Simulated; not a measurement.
# Layer-resolved density of states of Cl/Rh(100)

The density of states of Cl/Rh(100), projected onto the atoms of each layer (PBE-D3(BJ), 6 × 6 k-points in the plane). Symbols along the top name the layers, the dashed line is the Fermi level. The brightest or darkest 1 % of values share one colour.

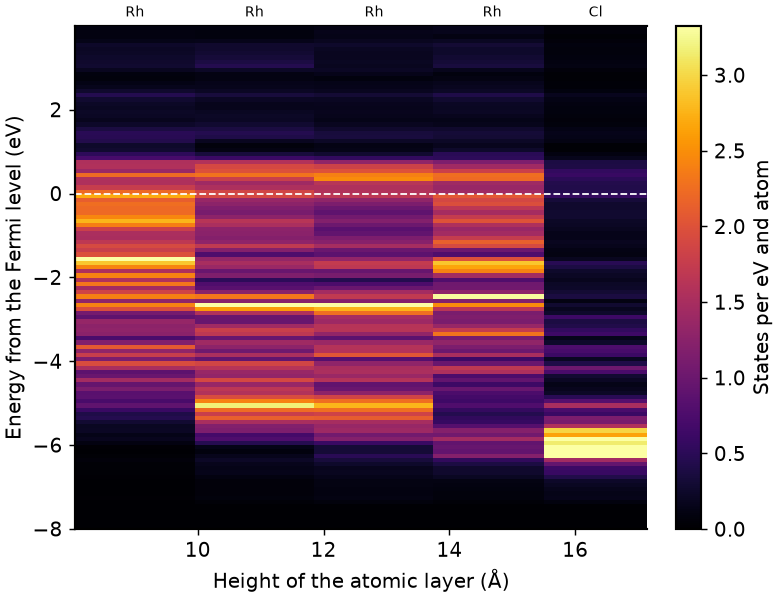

The filled Cl states in this window gather around −5.9 eV: 62 % of them lie within 0.75 eV of it. Within 1 eV of the Fermi level the Rh layer at 9.0 Å has the most states, 1.87 per eV and atom, and the Cl layer at 16.3 Å the fewest, 0.34. There is one Cl atom to 14.4 Å² of surface. Cl sits on the upper face alone, in hollows; whether it would rather sit elsewhere isn't told here. The lower face is bare.

Values given without a source come from calculations.

The run (relaxation of atoms and DOS, PBE-D3(BJ), Rh8Cl, 18 atoms, k-mesh 6×6×1, cutoff 420 eV) took 2.8 min on 4 threads of Arm Neoverse V2, shared host.
